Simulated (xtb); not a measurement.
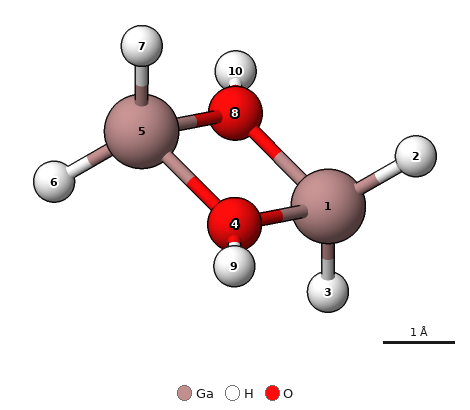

Fig. 1: The input geometry (ball-and-stick view, seen at a tilt; atoms are numbered from 1 in the order of the input). Sticks mark near contacts.

# Run report: Ga2H6O2, frequency calculation (part 1 of 2)

- system: Ga2H6O2
- method: GFN2-xTB (xtb 6.7.1)

The geometry was optimised with GFN2-xTB.

### What the program printed
```
* xtb version 6.7.1
   ID    Z sym.   atoms
    1   31 Ga     1, 5
    2    1 H      2, 3, 6, 7, 9, 10
    3    8 O      4, 8

           -------------------------------------------------
          |                Calculation Setup                |
           -------------------------------------------------

          program call               : xtb struc.xyz --input detailed.inp --hess --gfn 2 -c 0 -u 0
          coordinate file            : struc.xyz
          omp threads                :                     1

molecular fragmentation (1/2 indicates fragments):
1111111212
# atoms in fragment 1/2:     8     2
 fragment masses (1/2) :      160.49       17.01
CMA distance (Bohr)    :   2.784
constraining FC (au)   :  0.0500

           -------------------------------------------------
          |                 G F N 2 - x T B                 |
           -------------------------------------------------

      * Hamiltonian:
        H0-scaling (s, p, d)           1.850000    2.230000    2.230000
        zeta-weighting                 0.500000
      * Dispersion:
        s8                             2.700000
        a1                             0.520000
        a2                             5.000000
        s9                             5.000000
      * Repulsion:
        kExp                           1.500000    1.000000
        rExp                           1.000000
      * Coulomb:
        alpha                          2.000000
        third order                    shell-resolved
        anisotropic                    true
        a3                             3.000000
        a5                             4.000000
        cn-shift                       1.200000
        cn-exp                         4.000000
        max-rad                        5.000000

          ...................................................
          :                      SETUP                      :
          :.................................................:
          :  # basis functions                  34          :
          :  # atomic orbitals                  32          :
          :  # shells                           16          :
          :  # electrons                        24          :
          :  max. iterations                   250          :
          :  Hamiltonian                  GFN2-xTB          :
          :  restarted?                      false          :
          :  GBSA solvation                  false          :
          :  PC potential                    false          :
          :  electronic temp.          300.0000000     K    :
          :  accuracy                    1.0000000          :
          :  -> integral cutoff          0.2500000E+02      :
          :  -> integral neglect         0.1000000E-07      :
          :  -> SCF convergence          0.1000000E-05 Eh   :
          :  -> wf. convergence          0.1000000E-03 e    :
          :  Broyden damping             0.4000000          :
          :  net charge                          0          :
          :  unpaired electrons                  0          :
          ...................................................

 iter      E             dE          RMSdq      gap      omega  full diag
   1    -13.6704906 -0.136705E+02  0.153E+01    7.64       0.0  T
   2    -13.7474997 -0.770091E-01  0.106E+01    6.72       1.0  T
   3    -13.7482656 -0.765880E-03  0.113E+00    6.24       1.0  T
   4    -13.7504256 -0.216004E-02  0.560E-01    6.39       1.0  T
   5    -13.7504691 -0.434233E-04  0.256E-01    6.38       1.0  T
   6    -13.7505047 -0.356473E-04  0.625E-02    6.42       1.0  T
   7    -13.7505070 -0.229277E-05  0.237E-02    6.42       1.3  T
   8    -13.7505074 -0.437056E-06  0.260E-03    6.42      12.2  T
   9    -13.7505074 -0.552476E-08  0.633E-04    6.42      49.9  T
  10    -13.7505075 -0.162471E-08  0.234E-04    6.42     135.4  T

   *** convergence criteria satisfied after 10 iterations ***

         #    Occupation            Energy/Eh            Energy/eV
      -------------------------------------------------------------
         1        2.0000           -0.7086817             -19.2842
       ...           ...                  ...                  ...
         6        2.0000           -0.5182926             -14.1035
         7        2.0000           -0.5175206             -14.0825
         8        2.0000           -0.5098633             -13.8741
         9        2.0000           -0.4937125             -13.4346
        10        2.0000           -0.4667191             -12.7001
        11        2.0000           -0.4246260             -11.5547
        12        2.0000           -0.4149062             -11.2902 (HOMO)
        13                         -0.1790801              -4.8730 (LUMO)
        14                         -0.1504619              -4.0943
        15                         -0.1453856              -3.9561
        16                         -0.1203304              -3.2744
        17                         -0.1194166              -3.2495
       ...                                ...                  ...
        32                          1.5381688              41.8557
      -------------------------------------------------------------
                  HL-Gap            0.2358261 Eh            6.4172 eV
             Fermi-level           -0.2969932 Eh           -8.0816 eV

 SCC (total)                   0 d,  0 h,  0 min,  0.012 sec
 SCC setup                      ...        0 min,  0.000 sec (  1.102%)
 Dispersion                     ...        0 min,  0.000 sec (  0.511%)
 classical contributions        ...        0 min,  0.000 sec (  0.206%)
 integral evaluation            ...        0 min,  0.002 sec ( 13.830%)
 iterations                     ...        0 min,  0.006 sec ( 49.233%)
 molecular gradient             ...        0 min,  0.004 sec ( 33.331%)
 printout                       ...        0 min,  0.000 sec (  1.607%)

         :::::::::::::::::::::::::::::::::::::::::::::::::::::
         ::                     SUMMARY                     ::
         :::::::::::::::::::::::::::::::::::::::::::::::::::::
         :: total energy             -13.694613417575 Eh    ::
         :: gradient norm              0.000088774535 Eh/a0 ::
         :: HOMO-LUMO gap              6.417154363646 eV    ::
         ::.................................................::
         :: SCC energy               -13.750501682561 Eh    ::
         :: -> isotropic ES            0.079109530122 Eh    ::
         :: -> anisotropic ES          0.003350755071 Eh    ::
         :: -> anisotropic XC          0.001898341198 Eh    ::
         :: -> dispersion             -0.005913093831 Eh    ::
         :: repulsion energy           0.055888264987 Eh    ::
         :: add. restraining           0.000000000000 Eh    ::
         :: total charge              -0.000000000000 e     ::
         :::::::::::::::::::::::::::::::::::::::::::::::::::::

           -------------------------------------------------
          |                Numerical Hessian                |
           -------------------------------------------------
step length          :   0.00500
SCC accuracy         :   3.00000
Hessian scale factor :   1.00000
frozen atoms in %    :   0.00000    0
RMS gradient         :   0.00009
estimated CPU  time      0.01 min

writing file <hessian>.

 projected vibrational frequencies (cm⁻¹)
eigval :       -0.00    -0.00    -0.00     0.00     0.00     0.00
eigval :       90.13   161.32   224.63   293.98   328.76   338.04
eigval :      346.21   360.98   367.65   410.34   410.72   432.38
eigval :      518.51   534.38   659.44   680.14   740.00   765.97
eigval :     1747.92  1751.10  1755.29  1760.86  3553.95  3558.07
           -------------------------------------------------
          |                Property Printout                |
           -------------------------------------------------

    * Orbital Energies and Occupations

         #    Occupation            Energy/Eh            Energy/eV
      -------------------------------------------------------------
         1        2.0000           -0.7086811             -19.2842
         2        2.0000           -0.7074473             -19.2506
         3        2.0000           -0.6246963             -16.9989
         4        2.0000           -0.6006031             -16.3432
         5        2.0000           -0.5626497             -15.3105
         6        2.0000           -0.5182916             -14.1034
         7        2.0000           -0.5175203             -14.0824
         8        2.0000           -0.5098630             -13.8741
         9        2.0000           -0.4937121             -13.4346
        10        2.0000           -0.4667186             -12.7001
        11        2.0000           -0.4246259             -11.5547
        12        2.0000           -0.4149061             -11.2902 (HOMO)
        13                         -0.1790792              -4.8730 (LUMO)
        14                         -0.1504611              -4.0943
        15                         -0.1453851              -3.9561
        16                         -0.1203298              -3.2743
        17                         -0.1194161              -3.2495
        18                         -0.0240751              -0.6551
        19                         -0.0097335              -0.2649
        20                          0.0015637               0.0425
        21                          0.0204752               0.5572
        22                          0.1132298               3.0811
        23                          0.1260808               3.4308
       ...                                ...                  ...
        32                          1.5381692              41.8557
      -------------------------------------------------------------
                  HL-Gap            0.2358269 Eh            6.4172 eV
             Fermi-level           -0.2969927 Eh           -8.0816 eV

     #   Z          covCN         q      C6AA      α(0)
     1  31 Ga       3.793     0.213   213.330    32.754
     2   1 H        0.909    -0.053     4.160     3.191
     3   1 H        0.909    -0.052     4.158     3.190
     4   8 O        2.260    -0.417    21.127     6.208
     5  31 Ga       3.793     0.213   213.330    32.754
     6   1 H        0.909    -0.052     4.158     3.190
     7   1 H        0.909    -0.053     4.161     3.191
     8   8 O        2.260    -0.417    21.127     6.208
     9   1 H        0.805     0.309     0.694     1.308
    10   1 H        0.805     0.309     0.694     1.308

 Mol. C6AA /au·bohr⁶  :       2244.825149
 Mol. C8AA /au·bohr⁸  :     144869.863990
 Mol. α(0) /au        :         93.302406

Wiberg/Mayer (AO) data.
largest (>0.10) Wiberg bond orders for each atom

 ---------------------------------------------------------------------------
     #   Z sym  total        # sym  WBO       # sym  WBO       # sym  WBO
```

Run time: the xtb run behind this (10 atoms in its input) took 0.81 s of wall time on one thread of Intel Xeon at 2.5 GHz (Skylake/Cascade Lake). Command: `xtb struc.xyz --input detailed.inp --hess --gfn 2 -c 0 -u 0 > struc.out 2> xtb.err`. The host was shared, so the time is rough.
